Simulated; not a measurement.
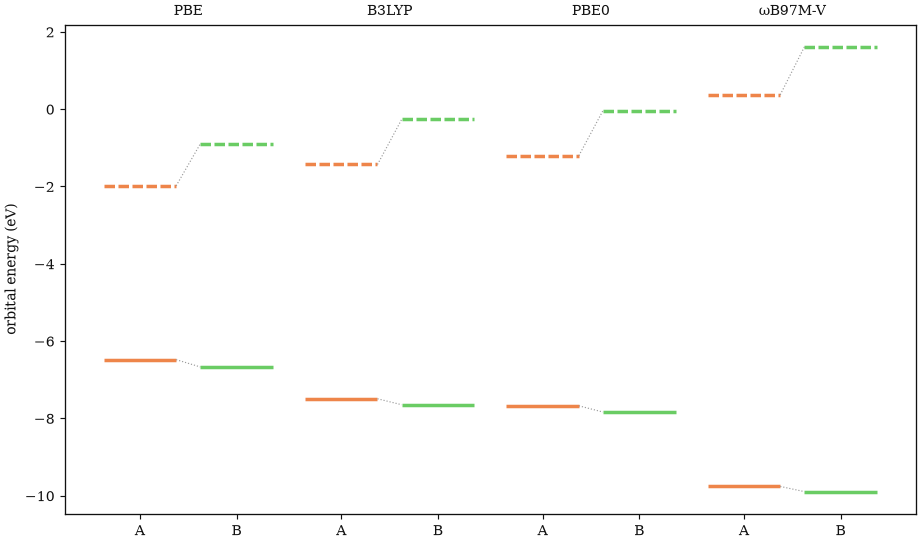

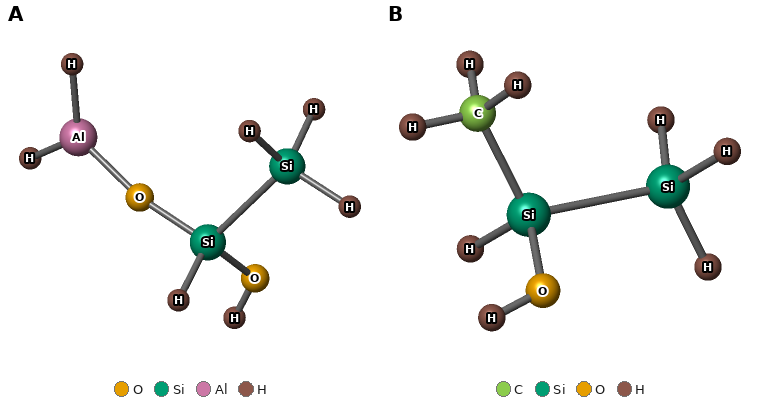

One change: A, AlSi₂H₇O₂ (SMILES O[Si@@H]([SiH3])[O][AlH2]), becomes B, CH₈OSi₂ (SMILES C[Si@H](O)[SiH3]). AlH₂O (bound through O) on Si is replaced by CH₃. HOMO (solid) and LUMO (dashed) computed in def2-TZVPP at PBE0-D4/def2-TZVP geometries, both minima by their frequencies, gas phase. Empty levels above zero depend strongly on the basis.

What does the change do to HOMO and LUMO?

PBE: the HOMO falls by 0.19 eV, the LUMO rises by 1.09 eV, and the separation goes from 4.50 to 5.77 eV. B3LYP: the HOMO falls by 0.15 eV, the LUMO rises by 1.17 eV, and the separation goes from 6.06 to 7.38 eV. PBE0: the HOMO falls by 0.16 eV, the LUMO rises by 1.17 eV, and the separation goes from 6.47 to 7.80 eV. ωB97M-V: the HOMO falls by 0.13 eV, the LUMO rises by 1.24 eV, and the separation goes from 10.13 to 11.50 eV.

Do the functionals agree on the effect?

They agree on the direction for both levels; the HOMO shift lies between −0.19 and −0.13 eV and the LUMO shift between 1.09 and 1.24 eV, while the separations themselves differ by up to 5.7 eV between functionals.

Note: one conformer of each flexible molecule.
